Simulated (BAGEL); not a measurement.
# AlBH2OF2 (SMILES O[B](F)[AlH][F]): B3LYP/6-31G(d) (density fitting with qzvpp-jkfit, spherical functions)

What is the energy change on altering one bond length of AlBH2OF2 at B3LYP/6-31G* (density fitting with qzvpp-jkfit, spherical functions)? 

The calculation is run with BAGEL 1.2.2.

1 further run of the same task is left out (set aside as unsound or not needed).

## 1. Starting point

The species is AlBH2OF2 (7 atoms), meant as a singlet with charge 0. As SMILES, `O[B](F)[AlH][F]`. Geometry: relaxed at PBE0-D4/def2-TZVP. This is one conformer, not always the lowest.

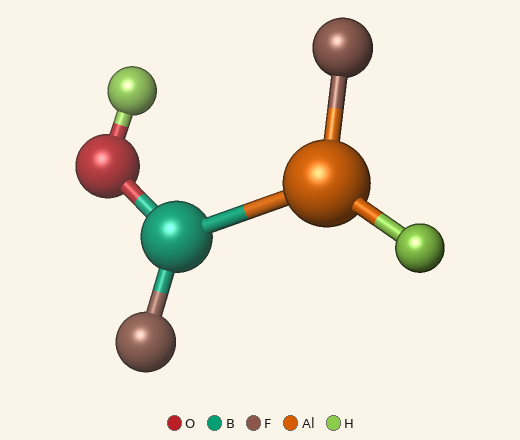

Viewed from a chosen angle; oxygen red, boron teal, fluorine brown, aluminium orange, hydrogen green.

## 2. The energy at B3LYP/6-31G(d) (density fitting with qzvpp-jkfit, spherical functions)

Input file dft.json:

```json
{ "bagel": [

{
  "title": "molecule",
  "basis": "6-31gs.json",
  "df_basis": "qzvpp-jkfit",
  "angstrom": "true",
  "geometry": [
    { "atom": "O", "xyz": [    0.462300,   -0.166500,    1.769000 ] },
    { "atom": "B", "xyz": [    0.511800,   -0.675600,    0.519100 ] },
    { "atom": "F", "xyz": [    1.170800,   -1.824800,    0.394500 ] },
    { "atom": "Al", "xyz": [   -0.411500,    0.301600,   -1.162100 ] },
    { "atom": "F", "xyz": [   -1.152700,    1.713100,   -0.697800 ] },
    { "atom": "H", "xyz": [   -0.019900,    0.662300,    1.825000 ] },
    { "atom": "H", "xyz": [   -0.499600,   -0.078200,   -2.693300 ] }
  ]
},
{ "title": "ks", "xc_func": "b3lyp", "charge": 0 },
{ "title": "print", "file": "orbitals.molden", "orbitals": "true" }

]}
```

The basis set 6-31G* is read from a file made from the Basis Set Exchange's data (not shown).

Launch:

```bash
$ BAGEL_NUM_THREADS=1 BAGEL dft.json > dft.out
```

Log:

```text
* using 1 threads per process

  ===============================================================
  ===============================================================

  *** Geometry ***

  { "atom" : "O", "xyz" : [      0.873620,     -0.314639,      3.342926 ] },
  { "atom" : "B", "xyz" : [      0.967162,     -1.276699,      0.980957 ] },
  { "atom" : "F", "xyz" : [      2.212491,     -3.448372,      0.745497 ] },
  { "atom" : "Al", "xyz" : [     -0.777622,      0.569941,     -2.196051 ] },
  { "atom" : "F", "xyz" : [     -2.178287,      3.237290,     -1.318651 ] },
  { "atom" : "H", "xyz" : [     -0.037606,      1.251566,      3.448750 ] },
  { "atom" : "H", "xyz" : [     -0.944107,     -0.147777,     -5.089599 ] },

  Number of auxiliary basis functions:      470

  Since a DF basis is specified, we compute 2- and 3-index integrals:
    o Being stored without compression. Storage requirement is 0.023 GB

  Number of basis functions:       78
  Number of electrons      :       46

    * METHOD: MOLECULE                             0.21

  *** Kohn-Sham DFT ***

    * Removing 12232 points whose weight is below 1.00e-10
    * Grid points: 92110

  === Nuclear Repulsion ===
   190.1045297154

       - DIIS with orbital gradients will be used.

  === KS iteration (b3lyp / 6-31gs.json) ===
      0       -520.07314027          0.12842726           0.32
      1       -483.48107193          0.23250244           0.30
      2       -423.34652173          0.19543704           0.30
      3       -491.29897368          0.17028230           0.30
      4       -533.91753883          0.11271495           0.30
      5       -534.82628193          0.10008429           0.30
      6       -541.24293181          0.08396689           0.30
      7       -543.44858201          0.01251687           0.30
      8       -543.52624867          0.00735995           0.30
      9       -543.54362990          0.00336141           0.30
     10       -543.54747065          0.00123023           0.30
     11       -543.54809086          0.00016768           0.30
     12       -543.54810417          0.00003574           0.30
     13       -543.54810485          0.00000827           0.30
     14       -543.54810487          0.00000490           0.30
     15       -543.54810488          0.00000159           0.30
     16       -543.54810488          0.00000033           0.30
     17       -543.54810488          0.00000003           0.30
     18       -543.54810488          0.00000002           0.29
     19       -543.54810488          0.00000001           0.30
    * SCF iteration converged.

    * Permanent dipole moment:
           (    0.146683,    -0.234428,     0.025694) a.u.

    * METHOD: KS                                   6.42

    * METHOD: PRINT                                0.01

  ===============================================================
```

Run time: 6.9 s. Hardware: 1 thread of Intel Xeon Platinum 8488C (Sapphire Rapids), shared host; peak memory 0.36 GiB.

## 3. The distorted shape at the same level

Input file input.json:

```json
{ "bagel": [

{
  "title": "molecule",
  "basis": "6-31gs.json",
  "df_basis": "qzvpp-jkfit",
  "angstrom": true,
  "geometry": [
    { "atom": "O", "xyz": [    0.532780,    0.137339,    2.993956 ] },
    { "atom": "B", "xyz": [    0.582280,   -0.371761,    1.744056 ] },
    { "atom": "F", "xyz": [    1.241280,   -1.520961,    1.619456 ] },
    { "atom": "Al", "xyz": [   -0.341020,    0.605439,    0.062856 ] },
    { "atom": "F", "xyz": [   -1.082220,    2.016939,    0.527156 ] },
    { "atom": "H", "xyz": [    0.050580,    0.966139,    3.049956 ] },
    { "atom": "H", "xyz": [   -0.499600,   -0.078200,   -2.693300 ] }
  ]
},
{
  "title": "ks",
  "xc_func": "b3lyp"
},
{
  "title": "print",
  "file": "orbitals.molden",
  "orbitals": true
}

]}
```

The basis set 6-31G* is read from a file made from the Basis Set Exchange's data (not shown).

Launch:

```bash
$ BAGEL_NUM_THREADS=1 BAGEL input.json > input.out
```

Log:

```text
* using 1 threads per process

  ===============================================================
  ===============================================================

  *** Geometry ***

  { "atom" : "O", "xyz" : [      1.006808,      0.259533,      5.657757 ] },
  { "atom" : "B", "xyz" : [      1.100350,     -0.702526,      3.295788 ] },
  { "atom" : "F", "xyz" : [      2.345679,     -2.874200,      3.060328 ] },
  { "atom" : "Al", "xyz" : [     -0.644434,      1.144114,      0.118781 ] },
  { "atom" : "F", "xyz" : [     -2.045099,      3.811462,      0.996180 ] },
  { "atom" : "H", "xyz" : [      0.095582,      1.825738,      5.763582 ] },
  { "atom" : "H", "xyz" : [     -0.944107,     -0.147777,     -5.089599 ] },

  Number of auxiliary basis functions:      470

  Since a DF basis is specified, we compute 2- and 3-index integrals:
    o Being stored without compression. Storage requirement is 0.023 GB

  Number of basis functions:       78
  Number of electrons      :       46

    * METHOD: MOLECULE                             0.21

  *** Kohn-Sham DFT ***

    * Removing 11571 points whose weight is below 1.00e-10
    * Grid points: 92771

  === Nuclear Repulsion ===
   187.0174639646

       - DIIS with orbital gradients will be used.

  === KS iteration (b3lyp / 6-31gs.json) ===
      0       -516.65761033          0.13089627           0.33
      1       -467.57628050          0.20666225           0.30
      2       -374.78982308          0.22489136           0.30
      3       -459.91117718          0.24317207           0.30
      4       -539.30693462          0.07783600           0.30
      5       -532.83795050          0.11336308           0.30
      6       -543.15456299          0.02109613           0.30
      7       -542.96483435          0.02253480           0.30
      8       -543.39475068          0.00711595           0.30
      9       -543.44164569          0.00162451           0.30
     10       -543.44200726          0.00159048           0.30
     11       -543.44306651          0.00023937           0.30
     12       -543.44310716          0.00012760           0.30
     13       -543.44311858          0.00002239           0.30
     14       -543.44311870          0.00001288           0.30
     15       -543.44311880          0.00000271           0.30
     16       -543.44311880          0.00000067           0.30
     17       -543.44311880          0.00000028           0.30
     18       -543.44311880          0.00000014           0.30
     19       -543.44311880          0.00000006           0.30
     20       -543.44311880          0.00000002           0.30
     21       -543.44311880          0.00000001           0.30
    * SCF iteration converged.

    * Permanent dipole moment:
           (    0.018918,    -0.376793,    -1.010984) a.u.

    * METHOD: KS                                   7.09

    * METHOD: PRINT                                0.01

  ===============================================================
```

It took 7.5 s on 1 thread of Intel Xeon Platinum 8488C (Sapphire Rapids), shared host; peak memory 0.36 GiB.

## 4. Results

At B3LYP/6-31G* (density fitting with qzvpp-jkfit, spherical functions):

| quantity | value |
| --- | --- |
| first shape: total energy | -543.54810 Eh |
| first shape: dipole moment | 0.71 D |
| first shape: HOMO energy | -7.43 eV |
| first shape: LUMO energy | -2.02 eV |
| first shape: HOMO–LUMO gap | 5.41 eV |
| distorted shape: total energy | -543.44312 Eh |
| distorted shape: dipole moment | 2.74 D |
| distorted shape: HOMO energy | -6.33 eV |
| distorted shape: LUMO energy | -2.65 eV |
| distorted shape: HOMO–LUMO gap | 3.68 eV |
| energy change with the Al4–H7 bond stretched from 1.580 to 2.844 Å | 2.857 eV |

**Reading.** With the Al4–H7 bond stretched from 1.580 to 2.844 Å the energy rises by 2.86 eV (66 kcal/mol). The first shape isn't relaxed at this level, so the change isn't measured from a minimum.
